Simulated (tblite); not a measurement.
PN$_{3}$H$_{6}$: geometry relaxation (part 1 of 2)

System: PN$_{3}$H$_{6}$, SMILES NP(N)N.
Method: GFN2-xTB, R-SCC (tblite 0.8.0).

The geometry comes from this level: GFN2-xTB.

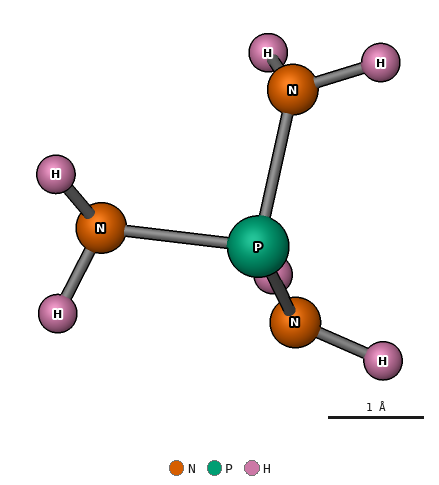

Figure 1. The structure as given in the input (ball-and-stick view, seen at a tilt).

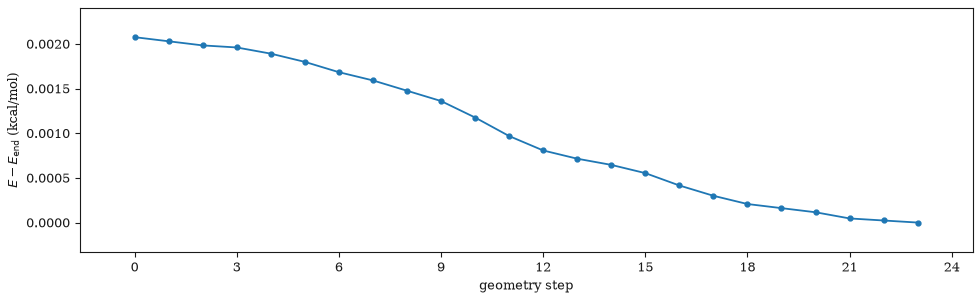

Figure 2. Progress of the relaxation, step by step (steps are counted from 0).

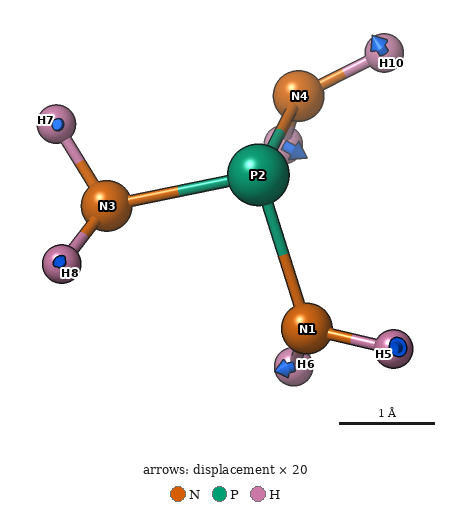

Figure 3. The starting structure with the displacements as blue arrows, magnified 20 times (ball-and-stick view, seen at a tilt). The two geometries are laid on each other by the best rigid fit. H9 moves most after the best rigid fit: 0.015 Å. Largest moves by element: H 0.015 Å, N 0.002 Å, P 0.001 Å. After 23 geometry steps the energy has fallen by next to nothing (0.0 kcal/mol). Largest force component: 0.0056 eV/Å at the start, 0.0014 eV/Å at the end. (Atoms are counted from 1 in the order of the input.)

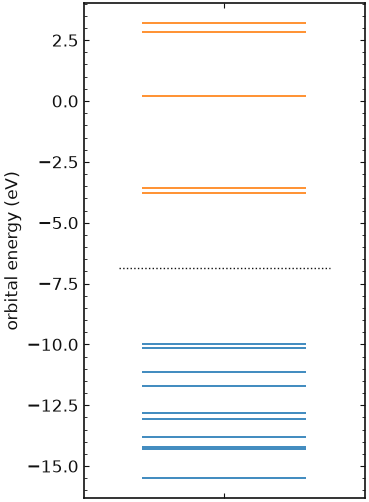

Figure 4. Orbital energies near the frontier; the dotted line parts filled from empty levels, and levels within 0.02 eV of each other stand side by side. Highest filled −9.98 eV, lowest empty −3.77 eV, 6.21 eV apart.

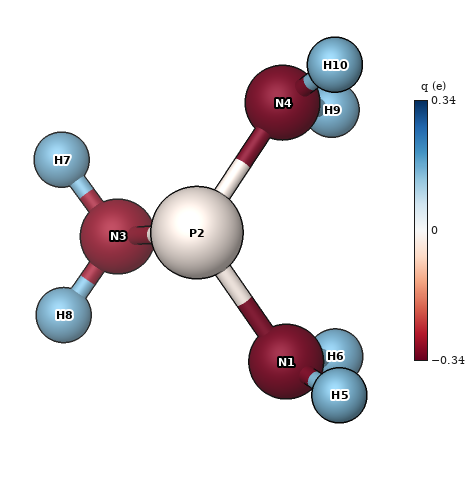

Figure 5. Mulliken charges, as the colour of each atom (ball-and-stick view, seen at a tilt; atoms are numbered from 1 in the order of the input). By element: N −0.32 to −0.30, P −0.03 and H +0.15 to +0.17 e.

These pictures come from the run below.

**Input file (run.py)**
```python
"""GFN2-xTB geometry optimisation"""
import json
import numpy as np
from tblite.interface import Calculator
from tblite.interface import symbols_to_numbers
from scipy.optimize import minimize

symbols = list(map(str, np.loadtxt("geom.xyz", skiprows=2, usecols=0, dtype=str, ndmin=1)))
numbers = np.array(symbols_to_numbers(symbols))
positions = np.loadtxt("geom.xyz", skiprows=2, usecols=(1, 2, 3), ndmin=2) / 0.52917721

xtb = Calculator("GFN2-xTB", numbers, positions, charge=0, uhf=0)
xtb.set("verbosity", 0)
xtb.set("accuracy", 0.01)
last, frames, energies, grads = [None], [], [], []

def fun(x):
    xtb.update(x.reshape(-1, 3))
    last[0] = xtb.singlepoint(last[0])
    return float(last[0].get('energy')), last[0].get('gradient').ravel()

def show(x):
    e, g = fun(x)
    frames.append(x.reshape(-1, 3).tolist())
    energies.append(e)
    grads.append(g.reshape(-1, 3).tolist())
    print(f"{len(energies) - 1:4d} {e:16.9f} {np.abs(g).max():12.3e} {np.linalg.norm(g):12.3e}")

print("step      energy/Eh       max grad     grad norm")
show(positions.ravel())
opt = minimize(fun, positions.ravel(), jac=True, method="BFGS", callback=show, options={"gtol": 3e-05, "maxiter": 500})
print("converged:", opt.success, "-", opt.message)
fun(opt.x)
result = last[0]
final = opt.x.reshape(-1, 3)
print("final geometry (angstrom)")
for s, p in zip(symbols, final * 0.529177210903):
    print(f"{s:<2} {p[0]:12.6f} {p[1]:12.6f} {p[2]:12.6f}")
print(f"total energy: {result.get('energy'):.8f} Eh")
eps = np.atleast_2d(result.get("orbital-energies")) * 27.211386
occ = np.atleast_2d(result.get("orbital-occupations"))
filled = occ.sum(axis=0) if eps.shape[0] == 1 else occ[0]
homo = np.nonzero(filled > 0.5)[0].max()
print("  MO   occupation   energy/eV")
for i in range(max(0, homo - 4), min(eps.shape[1], homo + 5)):
    print(f"{i + 1:4d} {filled[i]:10.4f} {eps[0, i]:12.4f}")
mu = result.get("dipole") * 2.541746
print(f"Dipole moment: {np.linalg.norm(mu):.4f} D, components " + " ".join(f"{c:.4f}" for c in mu))
q = result.get("charges")
print("Charges:", " ".join(f"{s}{i + 1}={c:+.4f}" for i, (s, c) in enumerate(zip(symbols, q))))
out = {k: np.asarray(result.get(k)).tolist() for k in ("energy", "gradient", "charges", "dipole", "orbital-energies", "orbital-occupations")}
out.update(symbols=symbols, positions=(positions * 0.529177210903).tolist(), final=final.tolist(), frames=frames, step_energies=energies, grads=grads, success=bool(opt.success))
json.dump(out, open("results.json", "w"))
```

**File geom.xyz**
```
10
start geometry
N     -1.041000    -0.094840    -1.086340
P      0.585350    -0.129590    -0.573310
N      0.286280    -1.266520     0.674250
N      0.808640     1.168230     0.510600
H     -1.219770     0.404650    -1.944070
H     -1.718340     0.132980    -0.367160
H      1.119560    -1.406050     1.235430
H      0.002260    -2.157300     0.281330
H      0.051460     1.314930     1.168820
H      1.125570     2.033500     0.100450
```

Command:
```bash
python run.py
```

**Output**
```
step      energy/Eh       max grad     grad norm
   0    -14.364448537    1.097e-04    2.651e-04
   1    -14.364448591    6.916e-05    1.735e-04
   2    -14.364448655    7.319e-05    1.792e-04
   3    -14.364448713    1.107e-04    2.287e-04
   4    -14.364448808    1.513e-04    2.767e-04
   5    -14.364448958    1.595e-04    3.146e-04
   6    -14.364449144    1.305e-04    3.253e-04
   7    -14.364449300    1.278e-04    3.049e-04
   8    -14.364449484    1.261e-04    3.151e-04
   9    -14.364449677    2.052e-04    3.696e-04
  10    -14.364449954    2.348e-04    4.314e-04
  11    -14.364450275    1.669e-04    4.177e-04
  12    -14.364450532    1.269e-04    3.149e-04
  13    -14.364450679    8.633e-05    2.548e-04
  14    -14.364450793    1.257e-04    2.725e-04
  15    -14.364450957    1.320e-04    3.260e-04
  16    -14.364451176    1.292e-04    3.472e-04
  17    -14.364451370    1.156e-04    2.825e-04
  18    -14.364451485    8.870e-05    2.155e-04
  19    -14.364451561    1.092e-04    2.094e-04
  20    -14.364451651    9.528e-05    2.276e-04
  21    -14.364451749    9.606e-05    2.108e-04
  22    -14.364451812    6.443e-05    1.379e-04
  23    -14.364451837    2.676e-05    8.909e-05
converged: True - Optimization terminated successfully.
final geometry (angstrom)
N     -1.041617    -0.095270    -1.087392
P      0.584654    -0.130438    -0.573867
N      0.285135    -1.267946     0.672904
N      0.807198     1.167194     0.510750
H     -1.221889     0.415567    -1.938201
H     -1.718383     0.122035    -0.364382
H      1.116765    -1.401903     1.237853
H      0.007735    -2.161084     0.280417
H      0.043396     1.323146     1.159045
H      1.137015     2.028689     0.102872
total energy: -14.36445184 Eh
  MO   occupation   energy/eV
   9     2.0000     -12.8027
  10     2.0000     -11.7166
  11     2.0000     -11.1361
  12     2.0000     -10.1602
  13     2.0000      -9.9751
  14     0.0000      -3.7735
  15     0.0000      -3.5542
  16     0.0000       0.2033
  17     0.0000       2.8355
Dipole moment: 1.7204 D, components -1.2449 0.9873 0.6596
Charges: N1=-0.3199 P2=-0.0260 N3=-0.2990 N4=-0.3200 H5=+0.1520 H6=+0.1677 H7=+0.1629 H8=+0.1628 H9=+0.1677 H10=+0.1519
```

**Trajectory as extended XYZ (Å, eV, eV/Å), 22 of the 24 frames kept, from step=0 to step=23**
```
10
Properties=species:S:1:pos:R:3:forces:R:3 step=0 energy=-390.87656
N    -1.0410   -0.0948   -1.0863   -0.0056  -0.0014  -0.0024
P     0.5854   -0.1296   -0.5733    0.0024   0.0003   0.0049
N     0.2863   -1.2665    0.6743    0.0020   0.0051   0.0000
N     0.8086    1.1682    0.5106   -0.0014  -0.0040  -0.0016
H    -1.2198    0.4047   -1.9441   -0.0004   0.0031   0.0014
H    -1.7183    0.1330   -0.3672    0.0019  -0.0021   0.0002
H     1.1196   -1.4061    1.2354   -0.0015   0.0009  -0.0004
H     0.0023   -2.1573    0.2813    0.0012  -0.0029  -0.0010
H     0.0515    1.3149    1.1688   -0.0001   0.0031  -0.0033
H     1.1256    2.0335    0.1004    0.0015  -0.0020   0.0022
10
Properties=species:S:1:pos:R:3:forces:R:3 step=1 energy=-390.87656
N    -1.0411   -0.0949   -1.0864   -0.0025  -0.0024  -0.0018
P     0.5854   -0.1296   -0.5733    0.0008   0.0000   0.0019
N     0.2863   -1.2665    0.6743    0.0000   0.0013  -0.0006
N     0.8086    1.1682    0.5106   -0.0009  -0.0020  -0.0009
H    -1.2198    0.4047   -1.9441   -0.0006   0.0036   0.0008
H    -1.7183    0.1330   -0.3672    0.0009  -0.0017   0.0009
H     1.1195   -1.4060    1.2354   -0.0006   0.0009   0.0002
H     0.0023   -2.1573    0.2813    0.0019  -0.0001   0.0001
H     0.0515    1.3150    1.1688   -0.0005   0.0028  -0.0028
H     1.1256    2.0335    0.1005    0.0016  -0.0024   0.0022
10
Properties=species:S:1:pos:R:3:forces:R:3 step=2 energy=-390.87656
N    -1.0412   -0.0949   -1.0864    0.0014  -0.0029  -0.0009
P     0.5854   -0.1296   -0.5732   -0.0017  -0.0007  -0.0028
N     0.2863   -1.2664    0.6742   -0.0015  -0.0025  -0.0001
N     0.8086    1.1681    0.5105   -0.0005   0.0003   0.0005
H    -1.2198    0.4048   -1.9440   -0.0008   0.0038   0.0008
H    -1.7183    0.1329   -0.3671    0.0000  -0.0013   0.0013
H     1.1195   -1.4060    1.2354    0.0001   0.0011   0.0008
H     0.0023   -2.1574    0.2813    0.0022   0.0020   0.0008
H     0.0515    1.3151    1.1687   -0.0015   0.0024  -0.0018
H     1.1256    2.0334    0.1005    0.0022  -0.0021   0.0015
10
Properties=species:S:1:pos:R:3:forces:R:3 step=3 energy=-390.87656
N    -1.0412   -0.0950   -1.0865    0.0033  -0.0026  -0.0003
P     0.5854   -0.1296   -0.5732   -0.0033  -0.0014  -0.0057
N     0.2863   -1.2664    0.6742   -0.0020  -0.0040   0.0004
N     0.8086    1.1681    0.5105   -0.0001   0.0015   0.0014
H    -1.2198    0.4049   -1.9440   -0.0007   0.0035   0.0013
H    -1.7183    0.1328   -0.3671   -0.0001  -0.0013   0.0010
H     1.1195   -1.4060    1.2354    0.0005   0.0012   0.0011
H     0.0024   -2.1574    0.2813    0.0020   0.0022   0.0008
H     0.0514    1.3152    1.1686   -0.0026   0.0020  -0.0007
H     1.1257    2.0333    0.1006    0.0030  -0.0013   0.0006
10
Properties=species:S:1:pos:R:3:forces:R:3 step=4 energy=-390.87657
N    -1.0413   -0.0952   -1.0866    0.0044  -0.0013   0.0006
P     0.5854   -0.1296   -0.5732   -0.0045  -0.0020  -0.0078
N     0.2863   -1.2663    0.6742   -0.0022  -0.0045   0.0009
N     0.8085    1.1680    0.5105    0.0001   0.0026   0.0020
H    -1.2199    0.4052   -1.9439   -0.0005   0.0027   0.0024
H    -1.7182    0.1327   -0.3670    0.0002  -0.0015   0.0002
H     1.1195   -1.4059    1.2355    0.0008   0.0014   0.0014
H     0.0025   -2.1574    0.2813    0.0014   0.0014   0.0004
H     0.0513    1.3154    1.1684   -0.0039   0.0013   0.0006
H     1.1259    2.0332    0.1008    0.0041   0.0000  -0.0006
10
Properties=species:S:1:pos:R:3:forces:R:3 step=5 energy=-390.87657
N    -1.0415   -0.0955   -1.0868    0.0047   0.0009   0.0016
P     0.5853   -0.1297   -0.5732   -0.0049  -0.0025  -0.0082
N     0.2863   -1.2663    0.6742   -0.0019  -0.0041   0.0010
N     0.8084    1.1678    0.5105    0.0001   0.0034   0.0021
H    -1.2199    0.4057   -1.9437   -0.0001   0.0015   0.0037
H    -1.7181    0.1325   -0.3669    0.0006  -0.0022  -0.0010
H     1.1194   -1.4057    1.2355    0.0011   0.0019   0.0016
H     0.0028   -2.1574    0.2813    0.0002  -0.0007  -0.0003
H     0.0511    1.3157    1.1681   -0.0054   0.0001   0.0018
H     1.1262    2.0329    0.1010    0.0055   0.0016  -0.0023
10
Properties=species:S:1:pos:R:3:forces:R:3 step=7 energy=-390.87658
N    -1.0417   -0.0962   -1.0873    0.0021   0.0056   0.0029
P     0.5850   -0.1300   -0.5736   -0.0006  -0.0005  -0.0001
N     0.2861   -1.2663    0.6743    0.0001  -0.0015  -0.0009
N     0.8081    1.1675    0.5105   -0.0016   0.0037  -0.0003
H    -1.2202    0.4071   -1.9430    0.0006  -0.0006   0.0040
H    -1.7177    0.1317   -0.3667    0.0002  -0.0036  -0.0015
H     1.1193   -1.4052    1.2357   -0.0001   0.0027   0.0006
H     0.0034   -2.1575    0.2813   -0.0021  -0.0058  -0.0012
H     0.0504    1.3167    1.1674   -0.0052  -0.0025   0.0010
H     1.1273    2.0323    0.1014    0.0066   0.0026  -0.0042
```

The tblite run behind this (10 atoms in its input) took 1.8 s of wall time on one thread of Intel Xeon at 2.5 GHz (Skylake/Cascade Lake). The host was shared with other jobs.
